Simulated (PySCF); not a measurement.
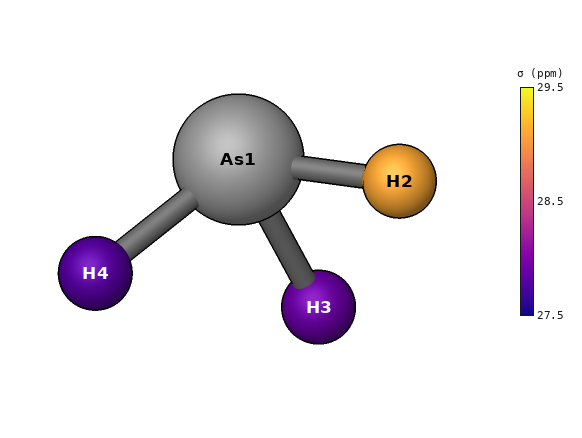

Atoms are coloured by their isotropic NMR shieldings (H only, the others grey). Geometry: a frame of a GFN2-xTB molecular-dynamics simulation, not a minimum. Level of theory: GIAO PBE0/pcSseg-1 NMR shielding, non-relativistic, gas phase (PySCF 2.14.0).

Give the isotropic NMR shieldings of the H atoms atom by atom.

```json
{"atom": "H2", "σ (ppm)": "29.10"}
{"atom": "H3", "σ (ppm)": "27.91"}
{"atom": "H4", "σ (ppm)": "27.82"}
```

Timing: the PBE0/pcSseg-1 NMR shielding run behind this (4 atoms in its input) took 3 s on one thread (processor not recorded).
